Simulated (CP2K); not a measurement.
# CH5AlFN (SMILES [CH3][Al]([NH2])[F]), step by step

Aim: a structure relaxation (GFN2-xTB), then vibrational wavenumbers, then a transition-state search of CH5AlFN. 

The results are computed with CP2K 2026.2.

2 further runs of the same task are left out: 2 set aside as unsound or not needed.

**1. The system as given**

CH5AlFN has 9 atoms, charge 0, and is taken as a singlet. SMILES: `[CH3][Al]([NH2])[F]`. The shape comes from GFN2-xTB, which is rough for such elements, and wasn't checked as a minimum. The run starts from this shape.

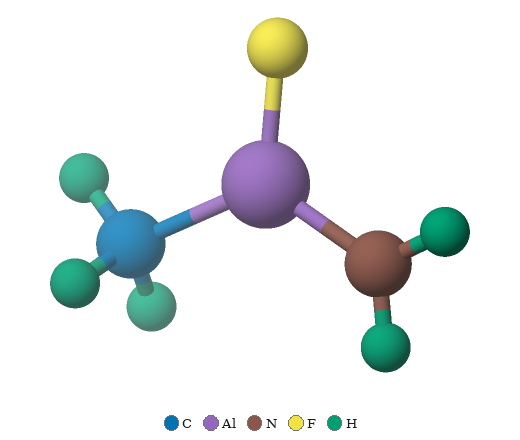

The structure, seen from a chosen angle (carbon blue, aluminium purple, nitrogen brown, fluorine yellow, hydrogen teal).

**2. A geometry optimisation at GFN2-xTB (run 1)**

mol.inp

```
&global
    project_name mol
    run_type GEO_OPT
    print_level LOW
&end

&force_eval
    method QS
    &dft
        &qs
            method XTB
            eps_default 1.0E-10
            &xtb
                gfn_type TBLITE
                &tblite
                    method GFN2
                &end
                check_atomic_charges F
            &end
        &end
        # isolated system
        &poisson
            periodic NONE
            poisson_solver ANALYTIC
        &end
        &scf
            scf_guess ATOMIC
            eps_scf 1.0E-07
            max_scf 150
            added_mos 4
            &diagonalization
                algorithm STANDARD
            &end
            &mixing
                method DIRECT_P_MIXING
                alpha 0.4
            &end
            &smear ON
                method FERMI_DIRAC
                electronic_temperature [K] 300
            &end
        &end
        &print
            &moments
                periodic F
                reference COM
                max_moment 1
            &end
            &mulliken OFF
            &end
            &hirshfeld OFF
            &end
        &end
    &end
    # structure
    &subsys
        &cell
            abc 14.5 16 15.7
            periodic NONE
        &end
        &coord
            C      6.646720     9.254580     6.928765
            Al     7.369680     7.449940     7.322705
            N      8.095540     6.928420     8.857665
            F      7.309790     6.296240     6.134685
            H      7.444010     9.989330     6.800975
            H      6.012790     9.617980     7.738735
            H      6.054870     9.252670     6.010285
            H      8.487210     6.010670     9.023615
            H      8.212790     7.487640     9.689715
        &end
    &end
&end

# ionic moves
&motion
    &geo_opt
        optimizer LBFGS
        max_iter 100
        max_force 1.0E-04
        rms_force 6.7E-05
    &end
    &print
        &trajectory
            &each
                geo_opt 1
            &end
        &end
        &forces ON
            &each
                geo_opt 1
            &end
        &end
        &restart OFF
        &end
        &restart_history OFF
        &end
    &end
&end
```

On the command line:

```
$ OMP_NUM_THREADS=1 cp2k.psmp mol.inp > mol.out
```

Log:

```text
CP2K| version string:                                       CP2K version 2026.2
[...]
 GLOBAL| Method name                                                        CP2K
[...]
 GLOBAL| Run type                                                        GEO_OPT
[...]
                             - Atoms:                                          9
[...]
                             - Spherical basis functions:                     26
[...]
 Number of electrons:                                                         24
[...]
  *** SCF run converged in    19 steps ***
[...]
 ENERGY| Total FORCE_EVAL ( QS ) energy [hartree]            -13.506017918794040
[...]
 OPT| Step number                                                              1
[...]
 OPT| Total energy [hartree]                                      -13.5060183731
[...]
 OPT| Step number                                                             16
[...]
 OPT| Total energy [hartree]                                      -13.5060244205
[...]
 OPT| Step number                                                             17
[...]
 OPT| Total energy [hartree]                                      -13.5060247647
[...]
 ***                    GEOMETRY OPTIMIZATION COMPLETED                      ***
[...]
  *** SCF run converged in     1 steps ***
[...]
  Fermi energy:                                                -0.25565107948732
[...]
 TB_DIPOLE| Moment [Debye]          0.17670022       1.50702834       1.77818513
 TB_DIPOLE| Derivative [a.u.]       0.00000000       0.00000000       0.00000000
 ENERGY| Total FORCE_EVAL ( QS ) energy [hartree]            -13.506024764739866
[...]
```

Wall time 3.3 s (1 thread of AMD EPYC 7R43 (Zen 3), shared host); peak memory 0.18 GiB.

The path in brief:

```
step  energy from the first frame kept (eV)  largest force (eV/Å)
   1                                 0.0000                0.0143
   2                                 0.0000                0.0102
   3                                 0.0000                0.0135
   4                                 0.0000                0.0164
   5                                -0.0001                0.0179
   6                                -0.0001                0.0193
   7                                -0.0001                0.0103
   8                                -0.0001                0.0089
   9                                -0.0001                0.0067
  10                                -0.0001                0.0286
  11                                -0.0001                0.0067
  12                                -0.0001                0.0073
  13                                -0.0001                0.0128
  14                                -0.0001                0.0165
  15                                -0.0002                0.0140
  16                                -0.0002                0.0128
  17                                -0.0002                0.0063
  18                                -0.0002                0.0063
```

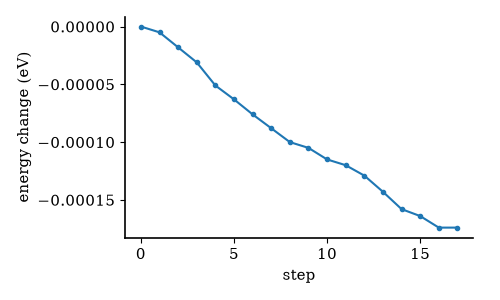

Energy along the run.

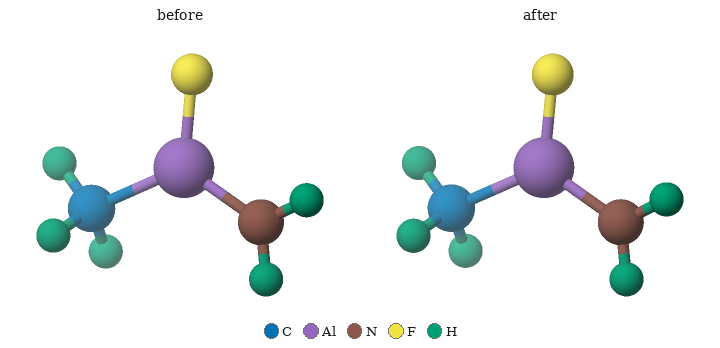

Before and after, at one scale.

After the run. Bond lengths: C1–Al2 1.984 Å, Al2–N3 1.776 Å, Al2–F4 1.657 Å, C1–H5 1.091 Å, C1–H6 1.091 Å, C1–H7 1.092 Å, N3–H8 1.012 Å, N3–H9 1.009 Å. Some angles: C1–Al2–N3 126.2°, C1–Al2–F4 118.9°, N3–Al2–F4 114.9°, Al2–C1–H5 111.6°, Al2–C1–H6 111.4°, Al2–C1–H7 111.5°, Al2–N3–H8 123.8°, Al2–N3–H9 127.4°, H5–C1–H6 106.6°, H5–C1–H7 107.4°.

**3. The harmonic vibrations at GFN2-xTB (run 2)**

gas.inp

```
&GLOBAL
    PROJECT_NAME gas
    RUN_TYPE VIBRATIONAL_ANALYSIS
    PRINT_LEVEL LOW
&END GLOBAL
&FORCE_EVAL
    METHOD Quickstep
    &DFT
        ! Quickstep
        &QS
            METHOD XTB
            EPS_DEFAULT 1.0E-10
            &XTB
                GFN_TYPE TBLITE
                &TBLITE
                    METHOD GFN2
                &END TBLITE
                CHECK_ATOMIC_CHARGES F
            &END XTB
        &END QS
        &POISSON
            PERIODIC NONE
            POISSON_SOLVER ANALYTIC
        &END POISSON
        ! SCF settings
        &SCF
            SCF_GUESS ATOMIC
            EPS_SCF 1.0E-08
            MAX_SCF 150
            ADDED_MOS 4
            &DIAGONALIZATION
                ALGORITHM STANDARD
            &END DIAGONALIZATION
            &MIXING
                METHOD DIRECT_P_MIXING
                ALPHA 0.4
            &END MIXING
            &SMEAR ON
                METHOD FERMI_DIRAC
                ELECTRONIC_TEMPERATURE [K] 300
            &END SMEAR
        &END SCF
        ! extra output
        &PRINT
            &MOMENTS
                PERIODIC F
                REFERENCE COM
                MAX_MOMENT 1
            &END MOMENTS
            &MULLIKEN OFF
            &END MULLIKEN
            &HIRSHFELD OFF
            &END HIRSHFELD
        &END PRINT
    &END DFT
    &SUBSYS
        ! vacuum box
        &CELL
            ABC 14.5 16 15.7
            PERIODIC NONE
        &END CELL
        &COORD
            C      6.653695     9.256723     6.927358
            Al     7.376592     7.453257     7.326951
            N      8.108693     6.932515     8.859474
            F      7.320522     6.289820     6.148595
            H      7.450915     9.992832     6.810243
            H      6.012500     9.616250     7.733225
            H      6.069651     9.258311     6.004178
            H      8.487500     6.007168     9.015887
            H      8.237061     7.482223     9.695822
        &END COORD
    &END SUBSYS
&END FORCE_EVAL
&VIBRATIONAL_ANALYSIS
    DX 0.01
    INTENSITIES T
    NPROC_REP 1
    ! extra output
    &PRINT
        &PROGRAM_RUN_INFO ON
        &END PROGRAM_RUN_INFO
    &END PRINT
&END VIBRATIONAL_ANALYSIS
```

On the command line:

```
$ OMP_NUM_THREADS=1 cp2k.psmp -i gas.inp > gas.out 2>&1
```

Log:

```text
CP2K| version string:                                       CP2K version 2026.2
[...]
 GLOBAL| Method name                                                        CP2K
[...]
 GLOBAL| Run type                                           VIBRATIONAL_ANALYSIS
[...]
                             - Atoms:                                          9
[...]
                             - Spherical basis functions:                     26
[...]
  Dipole moment [Debye]
    X=   -0.00170440 Y=   -0.00492868 Z=    0.00068524     Total=     0.00525989
 VIB|
[...]
 VIB|Frequency (cm^-1)  4.4165047411E+01    1.2891811392E+02    1.6308455349E+02
 VIB|IR int (KM/Mole)   4.8525781294E-02    5.8029309904E-01    1.0644992479E+01
[...]
 VIB|Frequency (cm^-1)  1.4744576743E+03    2.9595060158E+03    2.9672726696E+03
 VIB|IR int (KM/Mole)   5.1684853812E+00    2.3066438550E+01    1.7609191253E+01
[...]
 VIB|Frequency (cm^-1)  2.9786673333E+03    3.4165075124E+03    3.4621160682E+03
 VIB|IR int (KM/Mole)   1.2977763456E+01    2.4490453529E+00    2.1208181998E+00
[...]
```

Wall time 6.3 s (1 thread of AMD EPYC 7R43 (Zen 3), shared host); peak memory 0.19 GiB.

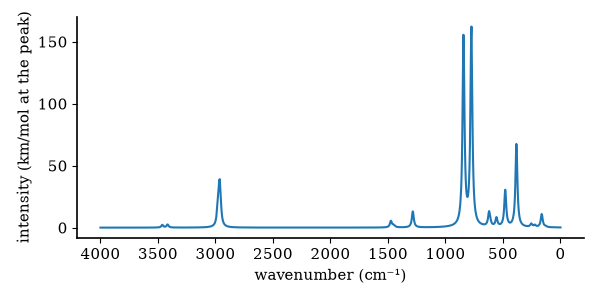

Harmonic infrared spectrum, unscaled, lines broadened by 10 cm⁻¹.

**4. A saddle-point search at GFN2-xTB (run 3)**

job.inp

```
&FORCE_EVAL
   METHOD QS
   &DFT
      CHARGE 0
      MULTIPLICITY 1
      &QS
         METHOD XTB
         EPS_DEFAULT 1.0E-10
         &XTB
            GFN_TYPE TBLITE
            &TBLITE
               METHOD GFN2
            &END TBLITE
            CHECK_ATOMIC_CHARGES F
         &END XTB
      &END QS
      &POISSON
         PERIODIC NONE
         POISSON_SOLVER ANALYTIC
      &END POISSON
      &SCF
         SCF_GUESS ATOMIC
         EPS_SCF 1.0E-08
         MAX_SCF 150
         ADDED_MOS 4
         &DIAGONALIZATION
            ALGORITHM STANDARD
         &END DIAGONALIZATION
         &MIXING
            METHOD DIRECT_P_MIXING
            ALPHA 0.4
         &END MIXING
         &SMEAR ON
            METHOD FERMI_DIRAC
            ELECTRONIC_TEMPERATURE [K] 300
         &END SMEAR
      &END SCF
      &PRINT
         &MOMENTS
            PERIODIC F
            REFERENCE COM
            MAX_MOMENT 1
         &END MOMENTS
         &MULLIKEN OFF
         &END MULLIKEN
         &HIRSHFELD OFF
         &END HIRSHFELD
      &END PRINT
   &END DFT
   &SUBSYS
      &CELL
         ABC [angstrom] 14.7 15.9 15.6
         PERIODIC NONE
      &END CELL
      &COORD
         C      6.839352     9.234085     6.805373
         Al     7.559514     7.429328     7.203728
         N      8.278724     6.906084     8.741588
         F      7.521974     6.271704     6.018912
         H      7.649258     9.911652     6.403244
         H      6.428346     9.711238     7.741331
         H      6.021120     9.178896     6.030270
         H      8.678880     5.988348     8.891422
         H      8.396672     7.453406     9.581087
      &END COORD
   &END SUBSYS
&END FORCE_EVAL

&MOTION
   &GEO_OPT
      TYPE TRANSITION_STATE
      OPTIMIZER CG
      MAX_ITER 60
      MAX_FORCE 6.0E-4
      RMS_FORCE 4.0E-4
      &CG
         &LINE_SEARCH
            TYPE 2PNT
            &2PNT
               MAX_ALLOWED_STEP 0.15
               LINMIN_GRAD_ONLY T
            &END 2PNT
         &END LINE_SEARCH
      &END CG
      &TRANSITION_STATE
         METHOD DIMER
         &DIMER
            DR [angstrom] 0.01
            INTERPOLATE_GRADIENT T
            ANGLE_TOLERANCE [deg] 5.0
            &ROT_OPT
               OPTIMIZER CG
               MAX_ITER 10
               &CG
                  &LINE_SEARCH
                     TYPE 2PNT
                     &2PNT
                        MAX_ALLOWED_STEP 0.15
                     &END 2PNT
                  &END LINE_SEARCH
               &END CG
            &END ROT_OPT
            &DIMER_VECTOR
                 0.00011   0.00006   0.00323
                -0.00536  -0.00253   0.00075
                -0.03114  -0.00753   0.01143
                 0.03170   0.00910  -0.01217
                 0.02548  -0.11703  -0.56680
                 0.46049   0.23531   0.26341
                -0.46826  -0.11350   0.29938
                 0.01156   0.00769  -0.00173
                -0.05198  -0.01230   0.01773
            &END DIMER_VECTOR
         &END DIMER
      &END TRANSITION_STATE
   &END GEO_OPT
   &PRINT
      &TRAJECTORY
         &EACH
            GEO_OPT 1
         &END EACH
      &END TRAJECTORY
      &FORCES ON
         &EACH
            GEO_OPT 1
         &END EACH
      &END FORCES
      &RESTART OFF
      &END RESTART
      &RESTART_HISTORY OFF
      &END RESTART_HISTORY
   &END PRINT
&END MOTION

&GLOBAL
   PROJECT job
   RUN_TYPE GEO_OPT
   PRINT_LEVEL LOW
&END GLOBAL
```

On the command line:

```
$ OMP_NUM_THREADS=1 cp2k.psmp -i job.inp > job.out 2>&1
```

Log:

```text
CP2K| version string:                                       CP2K version 2026.2
 CP2K| Input file name                                                   job.inp

[... 169 lines left out ...]
  Core Hamiltonian energy:                                    -13.67589750949038
[... 323 lines left out ...]
 OPT| Maximum gradient is converged                                           NO
[... 319 lines left out ...]
 OPT| RMS step size is converged                                              NO
[... 321 lines left out ...]
 OPT| Maximum step size is converged                                          NO
[... 309 lines left out ...]
 TB_DIPOLE| Ref. Point [Bohr]      14.93796827      14.37368448      13.51423217
[... 325 lines left out ...]
  Total energy (extrapolated to T->0):                        -13.40269568180021
[... 325 lines left out ...]
  Fermi energy:                                                -0.26766222890104
[... 325 lines left out ...]
  Non-self consistent dispersion energy:                        0.00000517133942
[... 316 lines left out ...]
 write_final_structure: Done!
[... 3 lines left out ...]
 -------------------------------------------------------------------------------
 -                                                                             -
 -                                T I M I N G                                  -
 -                                                                             -
 -------------------------------------------------------------------------------
 SUBROUTINE                       CALLS  ASD         SELF TIME        TOTAL TIME
                                MAXIMUM       AVERAGE  MAXIMUM  AVERAGE  MAXIMUM
 CP2K                                 1  1.0    0.009    0.009   16.073   16.073
 cp_geo_opt                           1  2.0    0.000    0.000   16.050   16.050
 geoopt_cg                           61  7.9    0.006    0.006   16.050   16.050
[... 6 lines of this table left out ...]
 scf_env_do_scf                     302 13.2    0.017    0.017   10.202   10.202
 scf_env_do_scf_inner_loop         2535 15.2    0.970    0.970   10.160   10.160
 cg_linmin                          122  7.5    0.000    0.000   10.050   10.050
 cp_rot_opt                          60  7.0    0.002    0.002    8.150    8.150
 qs_scf_new_mos                    2535 16.2    0.046    0.046    7.047    7.047
 tslmin_2pnt                         60  6.0    0.002    0.002    5.827    5.827
 -------------------------------------------------------------------------------

 -------------------------------------------------------------------------------
```

Run time: 18 s. Hardware: 1 thread of AMD EPYC 7R43 (Zen 3), shared host; peak memory 0.18 GiB.

No converged result was reached.

**5. Results**

```
                                                  quantity                      value
                  run 1, GFN2-xTB: total energy at the end               -13.50602 Eh
run 1, GFN2-xTB: dipole moment (from atomic charges alone)                     2.34 D
               run 2, GFN2-xTB: lowest harmonic wavenumber                    44 cm⁻¹
              run 2, GFN2-xTB: highest harmonic wavenumber                  3462 cm⁻¹
                        run 2, GFN2-xTB: zero-point energy               158.6 kJ/mol
                                           run 3, GFN2-xTB  no result (not converged)
```

**Reading.** The dipole (run 1, GFN2-xTB) comes from point charges on the atoms alone, without atomic dipoles, so it is partial. The optimisation (run 1, GFN2-xTB) took 17 steps and changed the energy by -0.000 eV. All 21 modes (run 2, GFN2-xTB) are real, so the shape is a minimum at this level. 1 of the 3 runs did not end normally.
